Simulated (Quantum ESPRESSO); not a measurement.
# Band structure of 2H-MoTe₂, 1 layer

2H-MoTe₂, 1 layer, a = 3.566 Å in the plane. These bands were taken from a PBE calculation by Quantum ESPRESSO. Dots are the computed points. Zero is the top of the valence band.

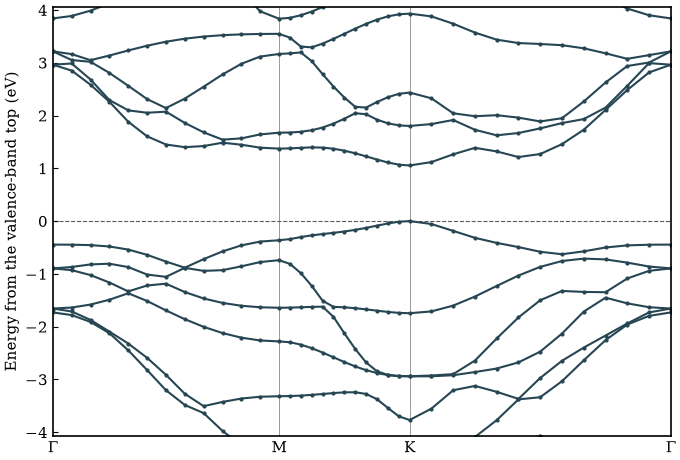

## Read from the plot

1. Where on the path does the valence band peak?
2. Where is the bottom of the conduction band?
3. Is the gap on this path direct, and how large is it?

## Answers

1. At K.
2. At K.
3. Direct, 1.05 eV.

PBE as a rule gives too small a gap, so the measured one is probably larger. Spin–orbit coupling is left out.

Wall times in the study that this comes from, which may hold more runs than are used here (Quantum ESPRESSO's pw.x, PBE, Te2Mo, 3 atoms, cutoff 40 Ry), all on 4 MPI ranks of Arm Neoverse V1, shared host:

| run | k-mesh | wall time |
| --- | --- | --- |
| SCF | 12×12×1 | 14 s |
| bands at fixed density | – | 16 s |

Each time is that of one step. Some steps read the files of earlier runs, which need not all be listed here.

[This study's Quantum ESPRESSO runs used version 7.5.]
